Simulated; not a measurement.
# Work function of Al(111) under Sr

PBE in the unnamed code; the work function is that of the covered face.

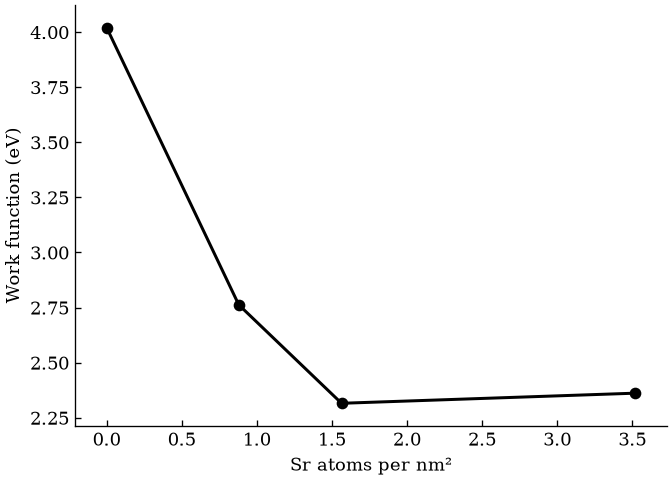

The clean face has 4.02 eV. With Sr the work function falls to 2.32 eV at 1.6 per nm², and then rises again to 2.36 eV. The change per atom is largest for the thinnest layers; as the atoms come closer their dipoles weaken each other. Sr was placed in hcp hollows in every run. Whether layers this dense form on the real surface, or with other sites, isn't tested.

Values given without a source come from calculations.

Measured cost of this study's runs, whether or not they are used above (unnamed code, PBE, cutoff 420 eV), all on 4 threads of Arm Neoverse V2, shared host:

| run | formula | atoms | k-mesh | wall time |
| --- | --- | --- | --- | --- |
| relaxation of atoms | Al | 4 | 12×12×1 | 2.2 s |
| relaxation of atoms | SrAl64 | 65 | 3×3×1 | 5.1 min |
| relaxation of atoms | SrAl36 | 37 | 4×4×1 | 2.3 min |
| relaxation of atoms and DOS | SrAl16 | 17 | 6×6×1 | 59 s |
